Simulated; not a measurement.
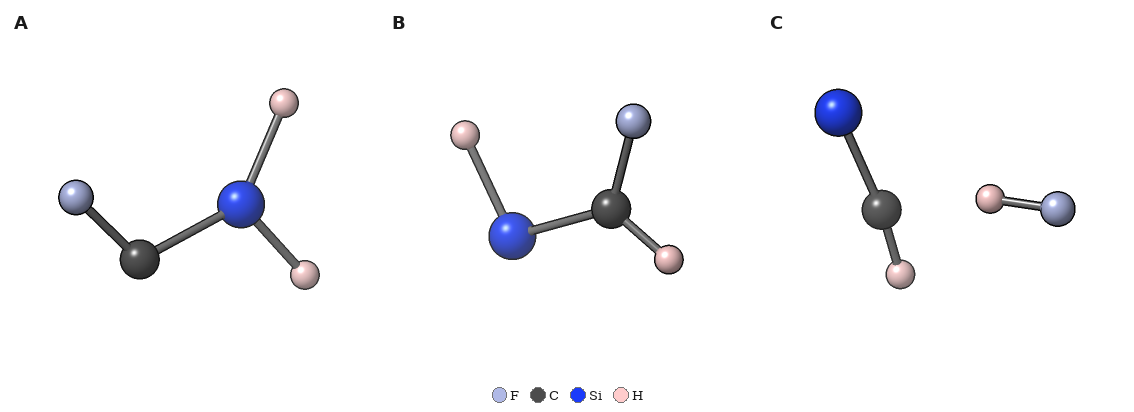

3 stationary structures of one formula. State: charge −1, singlet. Geometries: PBE-D4/def2-SVPD. Electronic energies: PBE-D4/def2-SVPD, without zero-point energy. No frequency run is at hand to confirm each as a minimum.

> Which structure is the most stable?

C is lowest (Cs); B lies 25.9 kJ/mol above it (Cs), A lies 181.4 kJ/mol above it (Cs).

Time and hardware: 3 timed runs behind this (inputs of 5 atoms) needed 9.5 to 25 s of wall time each, on 2 threads of Arm Neoverse V1. The hosts were shared, so the times are rough. The program was a development build.
